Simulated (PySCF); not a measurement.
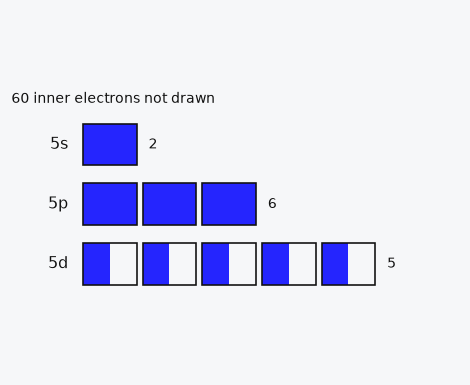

Fig. 1: The outer shells of the nominal configuration: a box for each of the 2l + 1 orbitals, shaded by the share of the shell that is filled, with the electron count at the right.

Os³⁺: atomic calculation

System: Os³⁺, configuration 1s2 2s2 2p6 3s2 3p6 3d10 4s2 4p6 4d10 4f14 5s2 5p6 5d5, multiplicity 6.
Method: unrestricted revPBE, def2-TZVPPD with ECP60, scalar-relativistic core potential (PySCF).

## Input file
```python
from pyscf import gto, scf, dft, mp, cc
mol = gto.M(atom="Os 0 0 0", charge=3, spin=5, symmetry="D2h",
            basis="def2-TZVPPD",
            ecp="def2-TZVPPD")
mf = dft.UKS(mol, xc="PBE_R,PBE")
mf.irrep_nelec = {'Ag': (3, 1), 'B1g': (1, 0), 'B2g': (1, 0), 'B3g': (1, 0), 'B1u': (1, 1), 'B2u': (1, 1), 'B3u': (1, 1)}
mf.kernel()
```

The script is an equivalent of what the driver set up; the driver started from orbitals of its own, so the log can be shorter than this script's would be, and it computed the properties (radii, ⟨L²⟩, response) afterwards. It held the occupations shell by shell, which the script's counts by irreducible representation don't always enforce.

Hardware: 1 CPU thread, shared host.

## The program's output (extracts)
```
damping factor = 0
level_shift factor = 0
DIIS = <class 'pyscf.scf.diis.CDIIS'>
diis_start_cycle = 1
diis_space = 10
diis_damp = 0
SCF conv_tol = 1e-09
SCF conv_tol_grad = None
number electrons alpha = 9  beta = 4
XC functionals = PBE_R,PBE
    Y. Zhang and W. Yang.,  Phys. Rev. Lett. 80, 890 (1998)
    J. P. Perdew, K. Burke, and M. Ernzerhof.,  Phys. Rev. Lett. 77, 3865 (1996)
    J. P. Perdew, K. Burke, and M. Ernzerhof.,  Phys. Rev. Lett. 78, 1396 (1997)
cycle= 1 E= -88.7061893301064  delta_E= -0.0055  |g|= 0.00443  |ddm|= 0.287
cycle= 2 E= -88.7061932843035  delta_E= -3.95e-06  |g|= 0.00138  |ddm|= 0.00776
cycle= 3 E= -88.706193894175  delta_E= -6.1e-07  |g|= 0.000212  |ddm|= 0.00149
cycle= 4 E= -88.7061939102206  delta_E= -1.6e-08  |g|= 1.97e-06  |ddm|= 0.000188
cycle= 5 E= -88.706193910221  delta_E= -4.41e-13  |g|= 1.58e-09  |ddm|= 1.71e-06
converged SCF energy = -88.706193910221  <S^2> = 8.7503076  2S+1 = 6.0001025
```

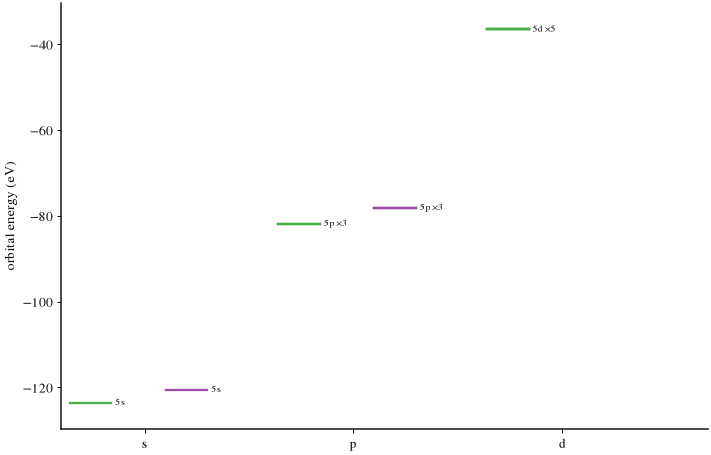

Fig. 2: Orbital energies of the mean field, from the top down to −123.5 eV, by angular momentum, α spin at the left of each column and β at the right; ×n counts the orbitals under one label. The highest filled orbital is 5d α at −36.5 eV, the lowest empty one d β at −32.3 eV.

## Summary

| quantity | value |
| --- | --- |
| outcome | converged |
| total energy (valence electrons, under a core potential) | −88.706194 hartree |
| ⟨S²⟩ | 8.750 |
| SCF iterations | 5 |
| CPU time | 0.61 s (integrals apart) |
